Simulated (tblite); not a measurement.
**Run report: C₄H₁₁ClSSi, geometry relaxation**

- system: C₄H₁₁ClSSi
- method: GFN2-xTB geometry optimisation, gas phase (tblite 0.8.0)

It belongs to a series of runs on one base structure; here: H on Si replaced by nPr.

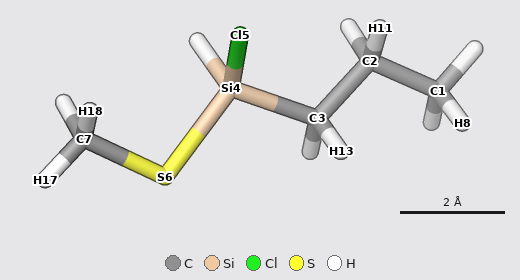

Fig. 1: The input geometry (stick view, seen at a tilt; atoms are numbered from 1 in the order of the input).

Input file:
```
{"job": {"kind": "relax", "xc": "GFN2-xTB", "basis": "xTB"}, "charge": 0, "multiplicity": 1}
C     -3.271700    -0.328700    -0.014200
C     -1.958300     0.267700     0.432700
C     -0.768100    -0.344200    -0.329200
Si     0.912400     0.288300     0.140900
Cl     1.070200     2.278300    -0.254700
S      2.403200    -0.777500    -0.972800
C      3.958900    -0.075800    -0.366100
H     -3.445700    -0.125100    -1.072200
H     -4.100800     0.115100     0.552700
H     -3.308300    -1.409800     0.149900
H     -1.986200     1.349200     0.303400
H     -1.837200     0.077400     1.519200
H     -0.930700    -0.156900    -1.394000
H     -0.788100    -1.430200    -0.202600
H      1.174100     0.100900     1.599400
H      4.050400    -0.222700     0.729900
H      4.795800    -0.582300    -0.848200
H      4.021400     0.982600    -0.592500
```

The first line tells a small driver script what to run in tblite; the rest is the geometry in Å.

Hardware: 1 CPU thread, shared host.

Run as:
```bash
OMP_NUM_THREADS=1 python <driver script> task.json out
```

What the program printed:
```
step      E/eV     max force
  0    -646.54570    1.253
  1    -646.59584    0.449
  2    -646.60295    0.149
  3    -646.60600    0.126
  4    -646.60891    0.174
  5    -646.61165    0.156
  6    -646.61357    0.125
  7    -646.61508    0.105
  8    -646.61656    0.106
  9    -646.61809    0.124
 10    -646.61926    0.075
 11    -646.61992    0.073
 12    -646.62037    0.075
 13    -646.62094    0.095
 14    -646.62167    0.109
 15    -646.62243    0.083
 16    -646.62302    0.058
 17    -646.62345    0.048
 18    -646.62383    0.063
 19    -646.62416    0.054
 20    -646.62442    0.042
 21    -646.62463    0.033
 22    -646.62481    0.041
 23    -646.62496    0.046
 24    -646.62507    0.034
 25    -646.62517    0.022
 26    -646.62527    0.031
 27    -646.62541    0.038
 28    -646.62559    0.041
 29    -646.62577    0.033
 30    -646.62593    0.031
 31    -646.62608    0.043
 32    -646.62622    0.043
 33    -646.62633    0.026
 34    -646.62645    0.035
 35    -646.62658    0.044
 36    -646.62678    0.056
 37    -646.62704    0.062
 38    -646.62729    0.040
 39    -646.62750    0.032
 40    -646.62767    0.038
 41    -646.62781    0.044
 42    -646.62793    0.033
 43    -646.62800    0.022
 44    -646.62807    0.022
 45    -646.62816    0.032
 46    -646.62826    0.034
 47    -646.62836    0.021
 48    -646.62843    0.020
 49    -646.62852    0.027
 50    -646.62862    0.038
 51    -646.62875    0.037
 52    -646.62888    0.026
 53    -646.62898    0.021
 54    -646.62907    0.027
 55    -646.62914    0.029
 56    -646.62919    0.022
 57    -646.62924    0.014
 58    -646.62927    0.020
 59    -646.62931    0.021
 60    -646.62935    0.015
 61    -646.62939    0.013
 62    -646.62942    0.012
 63    -646.62945    0.015
 64    -646.62947    0.014
 65    -646.62949    0.010
```

Trajectory as extended XYZ (Å, eV, eV/Å), 6 of the 66 frames kept, from step=0 to step=65:
```
18
Properties=species:S:1:pos:R:3:forces:R:3 step=0 energy=-646.54570
C    -3.2717   -0.3287   -0.0142   -0.6380  -0.0500  -0.0270
C    -1.9583    0.2677    0.4327    0.5780  -0.2560   0.6620
C    -0.7681   -0.3442   -0.3292   -0.8800  -0.1950  -0.2560
Si    0.9124    0.2883    0.1409    0.6760   0.5480   0.9010
Cl    1.0702    2.2783   -0.2547    0.0060  -0.1030   0.0590
S     2.4032   -0.7775   -0.9728    0.0600  -0.2510  -0.1490
C     3.9589   -0.0758   -0.3661    0.4320   0.0500   0.8070
H    -3.4457   -0.1251   -1.0722    0.0180  -0.0920   0.0870
H    -4.1008    0.1151    0.5527    0.2050  -0.0960  -0.1570
H    -3.3083   -1.4098    0.1499    0.1130   0.1970  -0.0800
H    -1.9862    1.3492    0.3034    0.1000   0.0260  -0.0930
H    -1.8372    0.0774    1.5192    0.0400   0.0890  -0.4660
H    -0.9307   -0.1569   -1.3940   -0.0320  -0.0770  -0.0530
H    -0.7881   -1.4302   -0.2026   -0.0770   0.0710  -0.0140
H     1.1741    0.1009    1.5994   -0.0020   0.0680  -0.5030
H     4.0504   -0.2227    0.7299   -0.1600   0.0610  -0.6460
H     4.7958   -0.5823   -0.8482   -0.2990  -0.0610  -0.0380
H     4.0214    0.9826   -0.5925   -0.1410   0.0720  -0.0330
18
Properties=species:S:1:pos:R:3:forces:R:3 step=13 energy=-646.62094
C    -3.2753   -0.3221   -0.0113   -0.0080   0.0040   0.0040
C    -1.9388    0.2585    0.4336    0.0490  -0.0080   0.0130
C    -0.7801   -0.3574   -0.3489   -0.0030  -0.0050  -0.0130
Si    0.9160    0.3114    0.1681    0.0330  -0.0680  -0.0570
Cl    1.0870    2.2881   -0.2206   -0.0020   0.0330   0.0010
S     2.3877   -0.8033   -0.9452   -0.0130   0.0060   0.0160
C     3.9405   -0.0652   -0.3441    0.0030   0.0020   0.0090
H    -3.4417   -0.1285   -1.0685    0.0040   0.0000  -0.0120
H    -4.0963    0.1174    0.5494    0.0030   0.0260   0.0200
H    -3.2925   -1.3983    0.1467    0.0070  -0.0080  -0.0070
H    -1.9422    1.3410    0.2907   -0.0130  -0.0030  -0.0110
H    -1.7967    0.0703    1.4997   -0.0130   0.0000   0.0030
H    -0.9439   -0.1774   -1.4148    0.0330  -0.0050   0.0130
H    -0.8016   -1.4409   -0.2161    0.0230   0.0280  -0.0040
H     1.2215    0.1195    1.5811   -0.0120  -0.0010   0.0490
H     4.0326   -0.2103    0.7278   -0.0400  -0.0100  -0.0100
H     4.7401   -0.5877   -0.8574    0.0140  -0.0030  -0.0010
H     3.9751    0.9913   -0.5885   -0.0660   0.0120  -0.0140
18
Properties=species:S:1:pos:R:3:forces:R:3 step=26 energy=-646.62527
C    -3.2661   -0.3169   -0.0109    0.0080   0.0030   0.0050
C    -1.9231    0.2555    0.4275   -0.0090   0.0120   0.0040
C    -0.7671   -0.3621   -0.3536   -0.0020  -0.0040  -0.0010
Si    0.9251    0.3000    0.1718   -0.0150   0.0110   0.0090
Cl    1.0982    2.2821   -0.2091    0.0130  -0.0250  -0.0050
S     2.3746   -0.8339   -0.9391    0.0270  -0.0080  -0.0120
C     3.9122   -0.0628   -0.3462    0.0000   0.0090  -0.0010
H    -3.4374   -0.1225   -1.0677    0.0050   0.0020   0.0120
H    -4.0777    0.1315    0.5576    0.0040   0.0020  -0.0060
H    -3.2897   -1.3931    0.1471    0.0010   0.0040  -0.0020
H    -1.9244    1.3371    0.2814   -0.0050   0.0170  -0.0040
H    -1.7800    0.0704    1.4937   -0.0110  -0.0060   0.0120
H    -0.9218   -0.1797   -1.4195   -0.0010  -0.0070  -0.0120
H    -0.7865   -1.4444   -0.2214   -0.0040  -0.0160  -0.0090
H     1.2180    0.1182    1.5912   -0.0020  -0.0100   0.0030
H     3.9966   -0.2044    0.7261    0.0120   0.0080   0.0090
H     4.7309   -0.5618   -0.8530   -0.0100  -0.0030  -0.0040
H     3.9093    0.9934   -0.5943   -0.0110   0.0110   0.0010
18
Properties=species:S:1:pos:R:3:forces:R:3 step=39 energy=-646.62750
C    -3.2639   -0.3042   -0.0104    0.0050   0.0090   0.0170
C    -1.9183    0.2599    0.4273    0.0180   0.0050  -0.0090
C    -0.7725   -0.3748   -0.3562    0.0050  -0.0010  -0.0040
Si    0.9286    0.2590    0.1747   -0.0040  -0.0050  -0.0050
Cl    1.1471    2.2343   -0.2186   -0.0120  -0.0140   0.0080
S     2.3923   -0.8757   -0.9197   -0.0080   0.0200   0.0240
C     3.9026   -0.0394   -0.3468    0.0150  -0.0010   0.0110
H    -3.4336   -0.1083   -1.0674   -0.0010  -0.0090   0.0230
H    -4.0707    0.1504    0.5591   -0.0210  -0.0070  -0.0070
H    -3.2897   -1.3802    0.1497   -0.0250   0.0090  -0.0110
H    -1.9111    1.3409    0.2758    0.0090   0.0080   0.0030
H    -1.7764    0.0773    1.4950   -0.0080  -0.0020  -0.0210
H    -0.9249   -0.1863   -1.4218    0.0030  -0.0080   0.0060
H    -0.8138   -1.4576   -0.2277    0.0150   0.0060  -0.0060
H     1.2006    0.0765    1.5987    0.0010  -0.0030  -0.0040
H     4.0045   -0.1699    0.7256    0.0070  -0.0060   0.0080
H     4.7336   -0.5115   -0.8587    0.0120   0.0100  -0.0090
H     3.8568    1.0157   -0.5970   -0.0100  -0.0110  -0.0220
18
Properties=species:S:1:pos:R:3:forces:R:3 step=52 energy=-646.62888
C    -3.2701   -0.2903   -0.0088   -0.0110  -0.0110  -0.0050
C    -1.9150    0.2579    0.4209   -0.0160   0.0060  -0.0010
C    -0.7738   -0.3870   -0.3622    0.0050   0.0040   0.0090
Si    0.9280    0.2344    0.1822    0.0110  -0.0050   0.0160
Cl    1.1492    2.2094   -0.2094   -0.0030  -0.0070   0.0060
S     2.4085   -0.9035   -0.8856    0.0090   0.0140   0.0070
C     3.9100   -0.0256   -0.3483   -0.0060   0.0020  -0.0030
H    -3.4444   -0.0961   -1.0646    0.0120  -0.0010  -0.0110
H    -4.0734    0.1719    0.5599    0.0120   0.0190   0.0140
H    -3.3117   -1.3648    0.1534   -0.0010  -0.0200  -0.0060
H    -1.8983    1.3387    0.2689    0.0150   0.0130  -0.0050
H    -1.7738    0.0762    1.4881    0.0020  -0.0080   0.0030
H    -0.9210   -0.1958   -1.4277    0.0010  -0.0060   0.0020
H    -0.8192   -1.4693   -0.2347   -0.0120  -0.0030  -0.0040
H     1.1875    0.0476    1.6087   -0.0110   0.0110  -0.0070
H     4.0363   -0.1414    0.7235   -0.0030  -0.0050  -0.0050
H     4.7439   -0.4803   -0.8722   -0.0120   0.0090  -0.0010
H     3.8285    1.0244   -0.6103    0.0090  -0.0100  -0.0100
18
Properties=species:S:1:pos:R:3:forces:R:3 step=65 energy=-646.62949
C    -3.2717   -0.2817   -0.0115    0.0020   0.0010  -0.0010
C    -1.9113    0.2548    0.4169   -0.0030  -0.0010   0.0020
C    -0.7729   -0.3999   -0.3625   -0.0060   0.0030   0.0070
Si    0.9267    0.2162    0.1958   -0.0040  -0.0040  -0.0020
Cl    1.1467    2.1909   -0.1967    0.0000   0.0060   0.0020
S     2.4156   -0.9152   -0.8656   -0.0050  -0.0070  -0.0020
C     3.9117   -0.0149   -0.3542    0.0010   0.0020   0.0030
H    -3.4439   -0.0873   -1.0679    0.0040   0.0000   0.0020
H    -4.0664    0.1929    0.5597    0.0010   0.0010  -0.0080
H    -3.3255   -1.3560    0.1526    0.0030   0.0040  -0.0040
H    -1.8831    1.3356    0.2634    0.0000  -0.0040   0.0000
H    -1.7725    0.0727    1.4847   -0.0010  -0.0020  -0.0030
H    -0.9129   -0.2056   -1.4287    0.0020  -0.0040   0.0090
H    -0.8304   -1.4821   -0.2379    0.0060   0.0050   0.0030
H     1.1692    0.0395    1.6259    0.0010  -0.0050  -0.0010
H     4.0529   -0.1224    0.7163    0.0000   0.0000   0.0050
H     4.7440   -0.4629   -0.8855   -0.0020   0.0000  -0.0060
H     3.8152    1.0318   -0.6231    0.0020   0.0040  -0.0060
```

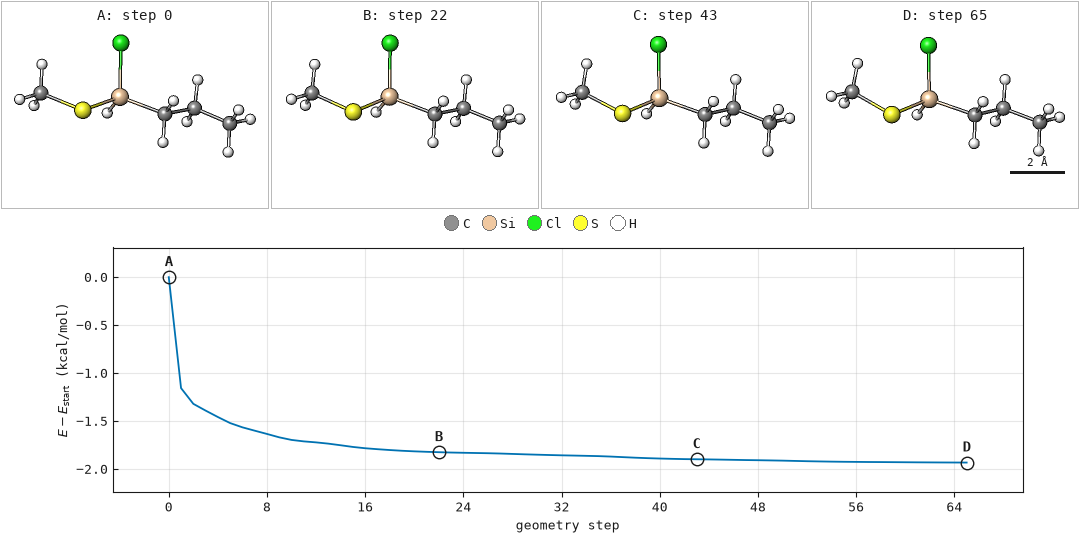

Fig. 2: Frames of the relaxation (ball-and-stick view, seen at a tilt) above the curves, on which the letters mark them (steps are counted from 0).

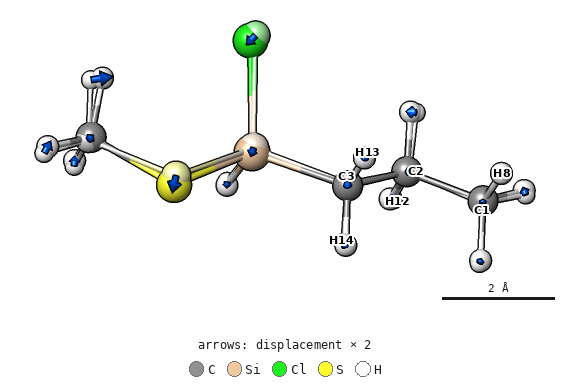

Fig. 3: Start (faint) and end (solid) with the displacements as blue arrows, magnified 2 times (ball-and-stick view, seen at a tilt). The two geometries are laid on each other by the best rigid fit. Over 65 geometry steps the energy falls by 1.93 kcal/mol. Largest force component: 0.9 eV/Å at the start, 0.009 eV/Å at the end. H18 moves most after the best rigid fit: 0.21 Å. Largest moves by element: H 0.21 Å, S 0.18 Å, Cl 0.13 Å, Si 0.09 Å, C 0.08 Å. Among the contacts that change: C3–Si4 1.856 → 1.892 Å, Si4–H15 1.494 → 1.461 Å, C2–H12 1.110 → 1.092 Å, C1–C2 1.510 → 1.524 Å. Among the angles that change: C2–C3–Si4 116.0° → 112.3°, Si4–S6–C7 103.3° → 99.8°, S6–C7–H17 109.3° → 106.8°. (Atoms are counted from 1 in the order of the input.)

Summary:

- outcome: converged
- total energy: −646.6295 eV
- wall time: 0.97 s
- peak memory: 0.18 GiB

Hardware: one thread of Arm Neoverse N1. The machine was shared with other jobs.
